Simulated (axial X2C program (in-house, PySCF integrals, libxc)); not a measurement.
**Relativistic diatomic calculation for ReSe⁺**

ReSe⁺, single determinant with Ω = 1. Computed at this level: LDA, two-component X2C with atomic mean-field Coulomb and Gaunt terms, Re dyall-cv3z, Se dyall-cv3z (cores contracted) (axial X2C program (in-house, PySCF integrals, libxc)).

### Results in brief

```
                 quantity                      value
                  outcome                  converged
           bond length rₑ                    2.173 Å
                       ωₑ                 359.2 cm⁻¹
    energy at the minimum       −19107.91043 hartree
depth below the fragments                    4.80 eV
                 hardware  1 CPU thread, shared host
                wall time                      5.5 s
```

### Notes

To bear in mind: 5 of the 10 points asked for were kept.

### Input
```
{"zs": [75, 34], "q": 1, "bas": ["dyall-cv3z", "dyall-cv3z"], "levels": ["PBE0", "HF", "LDA"], "cc": true, "r0": 2.26, "thr": -2.0, "nmax": 90, "npts": 10, "nst": 2, "ntry": 6}
```

The line is the task of a batch: nuclear charges, charge, bases, the levels to run, a first guess of the distance and further settings. This report covers LDA with spin-orbit coupling. The log is that of the reference distance 2.23 Å.

Launched within a batch (the task file carries these settings):
```bash
python <driver script> task.json out
```

### The program's output
```
two-component X2C + atomic mean field  LDA
basis functions 287  fitting functions 1481  grid points 5799
iter        total energy     max residual
   1     -19107.880523092     1.32e+00
   2     -19107.902158384     1.56e-02
   3     -19107.767031495     7.57e-02
   4     -19107.788879378     6.27e-02
   5     -19107.908228206     5.19e-03
   6     -19107.908871237     2.35e-03
   7     -19107.908969069     9.75e-04
   8     -19107.908997130     1.90e-04
   9     -19107.908998361     2.51e-05
  10     -19107.908998434     2.29e-05
  11     -19107.908998438     1.66e-05
  12     -19107.908998446     1.79e-06
  13     -19107.908998446     7.23e-07
converged
one-electron -27440.07336158  Coulomb 8153.48103238  exact exchange 0.00000000  xc functional -410.84353251  nuclear repulsion 605.11295419  atomic mean-field constant -15.58609092
```

### The points of the curve

```tsv
R (Å)	E (hartree)	dipole (D; origin at the first atom, positive when the second is positive)	highest filled (eV)	lowest empty (eV)
2.096	−19107.907171	1.94	−11.30	−11.17
2.163	−19107.910369	1.85	−11.34	−11.15
2.230	−19107.908998	1.84	−11.40	−11.17
2.308	−19107.903167	1.86	−11.45	−11.20
2.386	−19107.894266	1.91	−11.49	−11.22
```

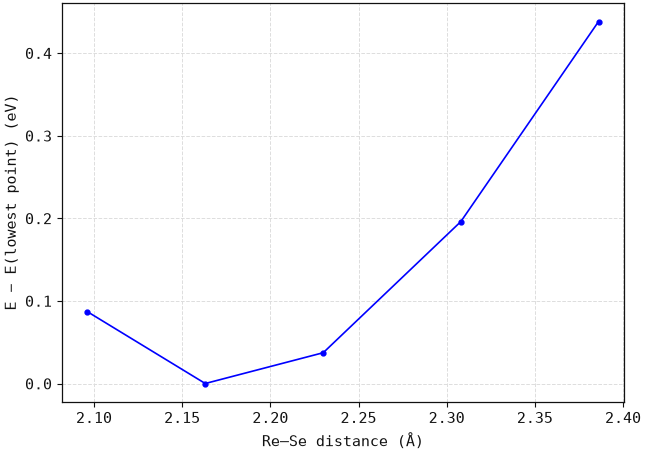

*Energy at 5 bond lengths, for one set of occupations held fixed; the line joins the points.*

A polynomial of degree 3 through 5 points gives rₑ = 2.173 Å, ωₑ = 359.2 cm⁻¹ and Bₑ = 0.06376 cm⁻¹. The minimum lies 4.80 eV below Re⁺ + Se, each computed as one determinant at the same level.

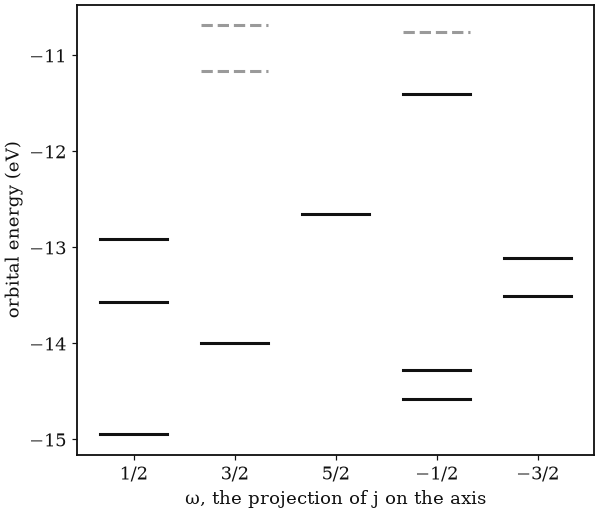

*Orbital energies near the frontier at 2.23 Å, filled (solid) and empty (dashed).*

The highest filled spinor (−1/2; 45 % Se p, 34 % Re d) lies at −11.40 eV, the lowest empty one (3/2; 58 % Re d, 32 % Se p) at −11.17 eV.
